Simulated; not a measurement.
C$_{2}$H$_{4}$FNO (SMILES O=CNCF)

Input

```
crystal:
  periodic: [false, false, false]
  atoms:
    - {symbol: O, position_ang: [-1.594752, 0.219370, 1.164143]}
    - {symbol: C, position_ang: [-0.461410, 0.619794, 1.116582]}
    - {symbol: N, position_ang: [0.475571, 0.212350, 0.210924]}
    - {symbol: C, position_ang: [0.166736, -0.652683, -0.863897]}
    - {symbol: F, position_ang: [-0.120884, 0.060288, -2.014270]}
    - {symbol: H, position_ang: [-0.053043, 1.356346, 1.832742]}
    - {symbol: H, position_ang: [1.372242, 0.669007, 0.225068]}
    - {symbol: H, position_ang: [-0.714438, -1.234978, -0.596647]}
    - {symbol: H, position_ang: [1.018578, -1.295793, -1.091746]}
basis:
  gaussian: {orbitals: def2-TZVPP}
hamiltonian: {xc: pbe0, dispersion: d4}
output: {orbitals: {seedname: orbitals}}
```

Command:

```sh
dft run in.yaml --threads 2 --pin off --events-out ev --progress --plain --max-ram 4352MiB
```

Geometry: PBE0-D4/def2-TZVP.

All numbers below come from RKS PBE0-D4/def2-TZVPP.

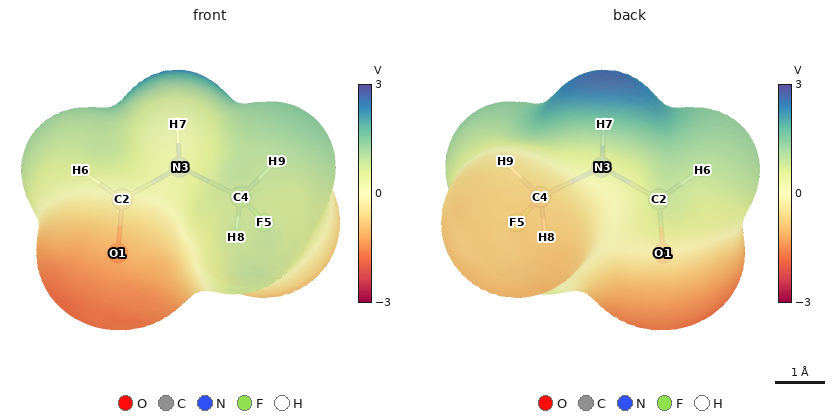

Figure 1. The electrostatic potential painted on the density surface at 0.002 e/bohr³, seen from the front and from behind; the colour scale runs from red (negative) to blue (positive).

Which sites attract a positive test charge, and which a negative one?

A positive charge is drawn to the negative regions and a negative charge to the positive ones. The most negative region (about −1.8 V) lies over O1, the most positive (about +2.7 V) over H7. O1 is a likely acceptor of a hydrogen bond.

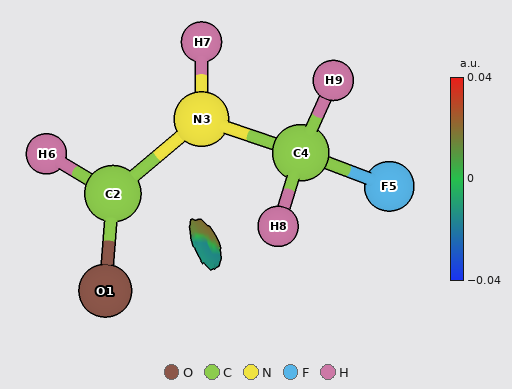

Figure 2. Non-covalent interaction (NCI) plot: the surface where the reduced density gradient is 0.5, for densities under 0.05 a.u., coloured by sign(λ₂)ρ; seen at a tilt.

Which non-covalent interactions does the plot reveal?

Between H8 and C4 on one side and O1 and C2 on the other: a weak contact, attractive (blue-green) on one side and crowded (olive to red) on the other.

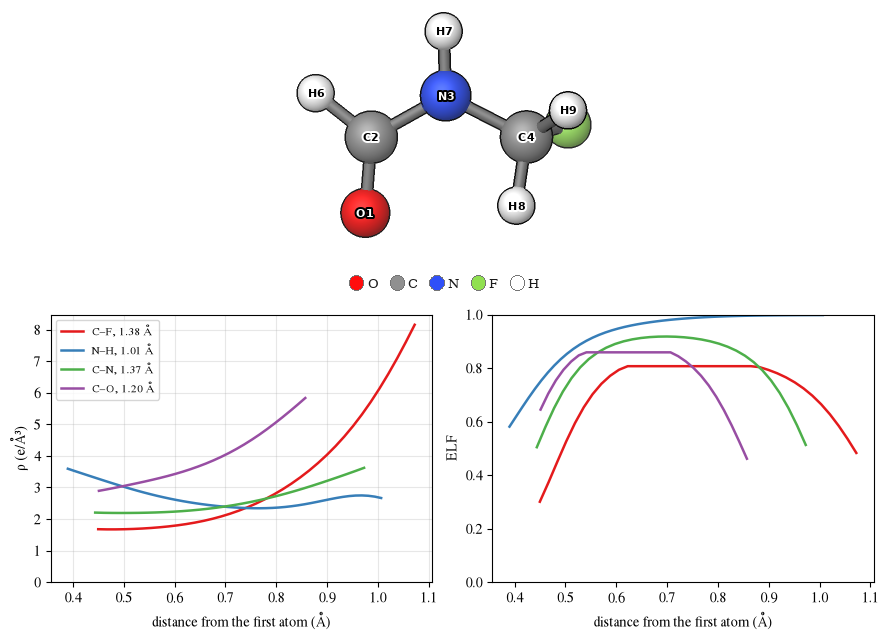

Figure 3. Total electron density and electron localisation function along straight lines between neighbouring atoms. The curves leave out the atomic cores. The structure is drawn too.

What kind of bonding do the profiles show?

C–F (1.38 Å): ρ at the midpoint is about 2.1 e/Å³, with its minimum of 1.7 e/Å³ about 0.5 Å from C; the ELF peaks at about 0.80 between the atoms, as expected for a shared but strongly polarised pair.
N–H (1.01 Å): ρ at the midpoint is about 3 e/Å³; the ELF climbs to about 1 towards the hydrogen, as it does in any bond to H; an ordinary covalent bond to hydrogen.
C–N (1.37 Å): the density is about 2.4 e/Å³ at the midpoint; the ELF peaks at about 0.90 between the atoms; localised, covalent bonding.
C–O (1.20 Å): ρ is about 3.4 e/Å³ halfway; the ELF peaks at about 0.85 between the atoms: a multiple bond.

Cost: a run of the PBE0-D4/def2-TZVPP single point behind this (9 atoms in its input) needed 2.7 s of wall time on 2 threads of AMD EPYC 7B13. The host was shared, so the time is rough. The program was a development build.
